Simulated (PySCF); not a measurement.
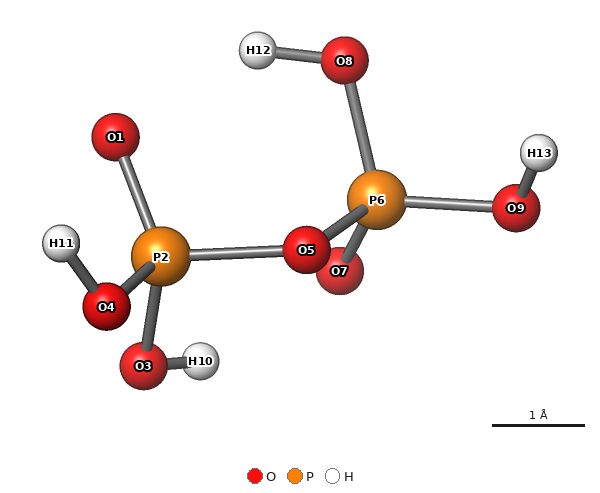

**Figure 1.** The starting structure (ball-and-stick view, seen at a tilt; atoms are numbered from 1 in the order of the input). Bond lengths as drawn: H–O 0.95 to 0.96 Å and O–P 1.46 to 1.64 Å.

**Run report: P$_{2}$H$_{4}$O$_{7}$, geometry relaxation**

- system: P$_{2}$H$_{4}$O$_{7}$
- method: PBE0-D3(BJ)/def2-SVP geometry optimisation, gas phase (PySCF 2.14.0)

**Input file**
```
{"job": {"xc": "PBE0", "basis": "def2-SVP", "d3": "d3bj", "grid": 2, "kind": "geom", "shake": 0.01}, "charge": 0, "multiplicity": 1}
O      0.617525    -0.639958    -1.671490
P      1.216108    -0.234733    -0.405434
O      1.760119     1.219696    -0.274060
O      2.448124    -1.126060     0.067794
O      0.138088    -0.388107     0.794307
P     -1.207474     0.491723     0.456008
O     -0.834774     1.857543     0.116648
O     -1.899198    -0.373160    -0.655316
O     -2.092906     0.318348     1.750010
H      1.038308     1.846389    -0.176671
H      2.514933    -1.885159    -0.498635
H     -1.285333    -0.525815    -1.374950
H     -2.403311    -0.578078     1.879194
```

The first line tells a small driver script what to run in PySCF; the rest is the geometry in Å.

Hardware: 1 CPU thread, shared host.

Launch command:
```bash
OMP_NUM_THREADS=1 python <driver script> task.json out
```

**Log**
```
step   0  E = -1210.46867286  max force = 0.033069
step   1  E = -1210.47428598  max force = 0.004774
step   2  E = -1210.47434477  max force = 0.002336
step   3  E = -1210.47440525  max force = 0.002207
step   4  E = -1210.47443018  max force = 0.001517
step   5  E = -1210.47445963  max force = 0.000840
step   6  E = -1210.47447973  max force = 0.000529
step   7  E = -1210.47449253  max force = 0.000795
step   8  E = -1210.47449915  max force = 0.000452
step   9  E = -1210.47450322  max force = 0.000319
optimisation converged
```

**Trajectory as extended XYZ (Å, eV, eV/Å), 8 of the 10 frames kept, from step=0 to step=9**
```
13
Properties=species:S:1:pos:R:3:forces:R:3 step=0 energy=-32938.53032
O     0.6175   -0.6400   -1.6715   -0.9416  -0.5300  -1.7005
P     1.2161   -0.2347   -0.4054    1.4718  -0.4647   0.9633
O     1.7601    1.2197   -0.2741    1.3395   0.0931   0.0963
O     2.4481   -1.1261    0.0678   -0.1806   0.8714   0.5346
O     0.1381   -0.3881    0.7943   -0.1856   0.0803   0.4039
P    -1.2075    0.4917    0.4560   -0.2033  -0.9419   0.7467
O    -0.8348    1.8575    0.1167    0.3404   1.5368  -0.2154
O    -1.8992   -0.3732   -0.6553   -1.5338  -0.1932   0.5320
O    -2.0929    0.3184    1.7500   -0.0234   0.3959  -0.0729
H     1.0383    1.8464   -0.1767   -0.9018   0.6732   0.0853
H     2.5149   -1.8852   -0.4986    0.1281  -0.7839  -0.5217
H    -1.2853   -0.5258   -1.3749    0.8972  -0.2821  -0.9583
H    -2.4033   -0.5781    1.8792   -0.2070  -0.4550   0.1066
13
Properties=species:S:1:pos:R:3:forces:R:3 step=1 energy=-32938.68306
O     0.6266   -0.6194   -1.7204    0.0193   0.0152   0.0846
P     1.2810   -0.2093   -0.4476   -0.2455   0.1851  -0.0443
O     1.8270    1.2664   -0.2978   -0.0752  -0.0434  -0.0281
O     2.5007   -1.0931    0.0301    0.1575  -0.2026  -0.0355
O     0.1772   -0.3320    0.7710    0.0918  -0.0432  -0.0738
P    -1.1875    0.5314    0.4600   -0.0266  -0.0020  -0.1150
O    -0.8098    1.9289    0.1457   -0.0288  -0.0669   0.0220
O    -1.9162   -0.3368   -0.6589    0.1183   0.0363  -0.0391
O    -2.0921    0.3440    1.7425   -0.0178  -0.0690   0.0692
H     1.0440    1.8661   -0.2041    0.0496  -0.0417   0.0158
H     2.5754   -1.8926   -0.5134   -0.0151   0.1100   0.0963
H    -1.2530   -0.5410   -1.3657   -0.0559   0.0229   0.1021
H    -2.4457   -0.5514    1.8483    0.0285   0.0993  -0.0541
13
Properties=species:S:1:pos:R:3:forces:R:3 step=3 energy=-32938.68631
O     0.6086   -0.6212   -1.7191   -0.0126  -0.0153  -0.0276
P     1.2741   -0.2070   -0.4552    0.0743  -0.0637   0.0379
O     1.8211    1.2657   -0.3137   -0.0009   0.0095   0.0148
O     2.5066   -1.0889    0.0143   -0.0378   0.1135   0.0155
O     0.1835   -0.3381    0.7687   -0.0033   0.0154   0.0051
P    -1.1823    0.5299    0.4647   -0.0207   0.0470  -0.0033
O    -0.8035    1.9270    0.1563    0.0278   0.0169   0.0098
O    -1.9113   -0.3299   -0.6552   -0.0313  -0.0120   0.0361
O    -2.0849    0.3447    1.7490    0.0474   0.0289   0.0232
H     1.0426    1.8633   -0.1885   -0.0103   0.0130  -0.0141
H     2.5721   -1.8945   -0.5130   -0.0086  -0.0745  -0.0392
H    -1.2398   -0.5484   -1.3460    0.0328  -0.0158  -0.0639
H    -2.4594   -0.5415    1.8276   -0.0568  -0.0630   0.0057
13
Properties=species:S:1:pos:R:3:forces:R:3 step=4 energy=-32938.68699
O     0.6144   -0.6376   -1.7204   -0.0301   0.0146  -0.0072
P     1.2759   -0.2111   -0.4582    0.0250  -0.0780   0.0177
O     1.8174    1.2646   -0.3281   -0.0215   0.0278   0.0046
O     2.5109   -1.0846    0.0179   -0.0125   0.0556   0.0010
O     0.1849   -0.3384    0.7662   -0.0157   0.0213  -0.0212
P    -1.1816    0.5330    0.4719    0.0395   0.0309   0.0478
O    -0.8001    1.9331    0.1799    0.0033   0.0018  -0.0248
O    -1.9143   -0.3146   -0.6551    0.0222  -0.0130  -0.0247
O    -2.0806    0.3328    1.7571    0.0217  -0.0076   0.0079
H     1.0369    1.8619   -0.2111    0.0094   0.0033   0.0173
H     2.5753   -1.8976   -0.4999   -0.0107  -0.0295  -0.0115
H    -1.2465   -0.5291   -1.3524   -0.0034  -0.0163  -0.0016
H    -2.4652   -0.5514    1.8219   -0.0270  -0.0108  -0.0053
13
Properties=species:S:1:pos:R:3:forces:R:3 step=5 energy=-32938.68779
O     0.6036   -0.6345   -1.7190    0.0031  -0.0060  -0.0117
P     1.2744   -0.2108   -0.4604   -0.0191   0.0157   0.0181
O     1.8142    1.2659   -0.3306    0.0136   0.0052  -0.0052
O     2.5116   -1.0837    0.0074    0.0099  -0.0192  -0.0310
O     0.1890   -0.3363    0.7688    0.0023   0.0028   0.0008
P    -1.1773    0.5350    0.4754    0.0161  -0.0408   0.0000
O    -0.7939    1.9345    0.1820   -0.0246   0.0034   0.0002
O    -1.9060   -0.3162   -0.6522   -0.0105   0.0039  -0.0091
O    -2.0772    0.3317    1.7600    0.0039  -0.0286   0.0002
H     1.0349    1.8634   -0.2041    0.0034  -0.0147   0.0054
H     2.5664   -1.9015   -0.5062   -0.0060   0.0191   0.0217
H    -1.2377   -0.5379   -1.3484   -0.0004   0.0161   0.0319
H    -2.4745   -0.5486    1.8172    0.0084   0.0432  -0.0213
13
Properties=species:S:1:pos:R:3:forces:R:3 step=6 energy=-32938.68833
O     0.5946   -0.6356   -1.7188    0.0081  -0.0026  -0.0133
P     1.2732   -0.2100   -0.4648    0.0000  -0.0025   0.0145
O     1.8152    1.2661   -0.3407    0.0001   0.0179   0.0050
O     2.5139   -1.0818   -0.0043    0.0004  -0.0118  -0.0269
O     0.1950   -0.3338    0.7699   -0.0003   0.0114   0.0089
P    -1.1741    0.5354    0.4817   -0.0108  -0.0182  -0.0011
O    -0.7963    1.9371    0.1918    0.0081  -0.0054   0.0035
O    -1.9019   -0.3140   -0.6471   -0.0272  -0.0016   0.0018
O    -2.0730    0.3257    1.7659    0.0090  -0.0197   0.0082
H     1.0379    1.8634   -0.2029    0.0047  -0.0072  -0.0037
H     2.5581   -1.9062   -0.5081   -0.0018   0.0103   0.0146
H    -1.2306   -0.5365   -1.3401    0.0067   0.0045   0.0013
H    -2.4845   -0.5486    1.8071    0.0030   0.0249  -0.0129
13
Properties=species:S:1:pos:R:3:forces:R:3 step=8 energy=-32938.68886
O     0.5829   -0.6313   -1.7246    0.0026   0.0073   0.0033
P     1.2736   -0.2068   -0.4763   -0.0042  -0.0042  -0.0232
O     1.8156    1.2696   -0.3546    0.0005   0.0003   0.0121
O     2.5212   -1.0769   -0.0323    0.0007   0.0042   0.0014
O     0.2067   -0.3360    0.7672   -0.0119  -0.0009   0.0143
P    -1.1667    0.5317    0.4961    0.0177   0.0064   0.0015
O    -0.7899    1.9353    0.2144    0.0064   0.0035  -0.0045
O    -1.9045   -0.3090   -0.6330   -0.0020  -0.0117  -0.0005
O    -2.0553    0.3105    1.7854    0.0020  -0.0002   0.0005
H     1.0398    1.8648   -0.2007   -0.0025  -0.0032  -0.0062
H     2.5456   -1.9137   -0.5156    0.0005  -0.0010  -0.0027
H    -1.2355   -0.5325   -1.3289   -0.0043   0.0078   0.0014
H    -2.5061   -0.5445    1.7927   -0.0055  -0.0083   0.0026
13
Properties=species:S:1:pos:R:3:forces:R:3 step=9 energy=-32938.68897
O     0.5816   -0.6262   -1.7269    0.0035   0.0070   0.0079
P     1.2737   -0.2056   -0.4780   -0.0116   0.0020  -0.0164
O     1.8163    1.2702   -0.3522   -0.0070   0.0002   0.0061
O     2.5212   -1.0769   -0.0368    0.0061  -0.0066  -0.0002
O     0.2078   -0.3376    0.7668   -0.0002  -0.0017   0.0045
P    -1.1656    0.5302    0.4981    0.0034   0.0000  -0.0032
O    -0.7894    1.9339    0.2151    0.0042  -0.0053   0.0001
O    -1.9059   -0.3106   -0.6296    0.0051  -0.0036  -0.0045
O    -2.0522    0.3081    1.7886   -0.0025  -0.0025   0.0027
H     1.0392    1.8646   -0.2007    0.0031  -0.0003  -0.0026
H     2.5452   -1.9130   -0.5215    0.0005   0.0032  -0.0003
H    -1.2394   -0.5298   -1.3292   -0.0074   0.0051   0.0068
H    -2.5049   -0.5461    1.7959    0.0029   0.0023  -0.0009
```

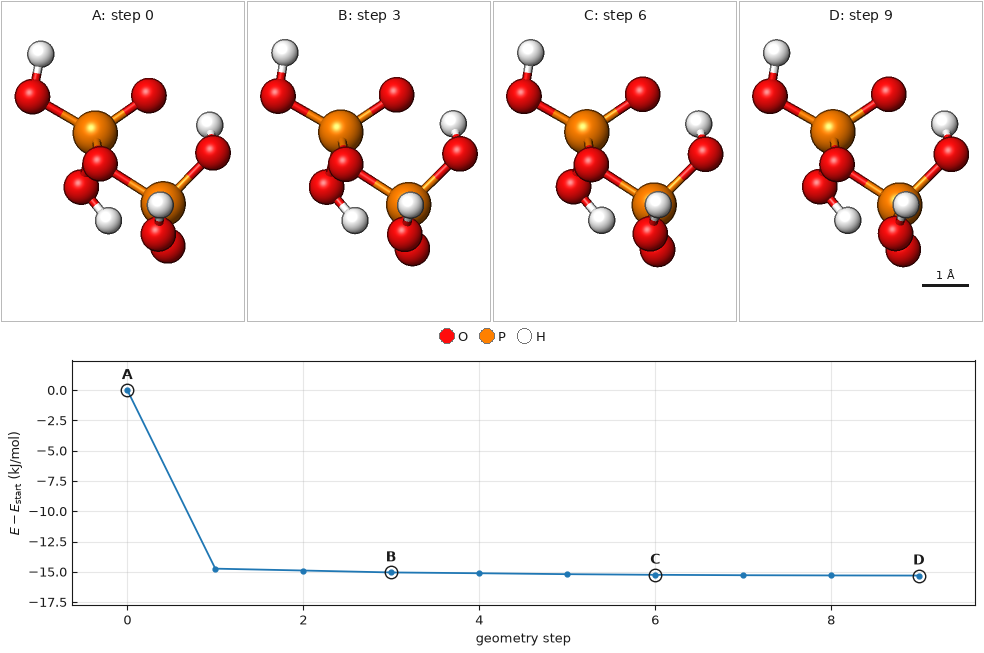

**Figure 2.** Frames of the relaxation (ball-and-stick view, seen at a tilt) above the curves, on which the letters mark them (steps are counted from 0).

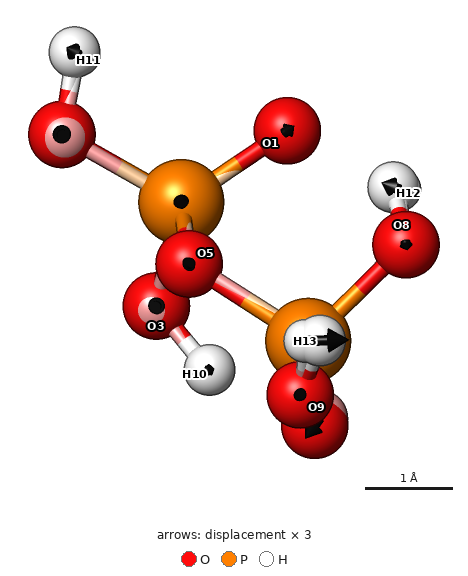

**Figure 3.** Start (faint) and end (solid) with the displacements as black arrows, magnified 3 times (ball-and-stick view, seen at a tilt). The two geometries are laid on each other by the best rigid fit. After 9 geometry steps the energy has fallen by 15.3 kJ/mol. Largest force component: 1.7 eV/Å at the start, 0.016 eV/Å at the end. The largest move after the best rigid fit is that of H13, 0.17 Å. By element the largest moves are H 0.17 Å, O 0.10 Å, P 0.06 Å. Among the contacts that change: O1–P2 1.458 → 1.488 Å, O3–H10 0.961 → 0.990 Å, P6–O7 1.456 → 1.481 Å, P2–O5 1.620 → 1.644 Å. Among the angles that change: P2–O3–H10 110.8° → 107.7°, P2–O5–P6 110.0° → 112.0°. (Atoms are counted from 1 in the order of the input.)

**Results in brief**

| quantity | value |
| --- | --- |
| outcome | converged |
| total energy | −1210.474503 hartree |
| dipole moment | 4.01 D |
| point group | C1 |
| wall time | 2.7 min |
| peak memory | 0.78 GiB |

Hardware: one thread of Arm Neoverse V2. The machine was shared with other jobs.
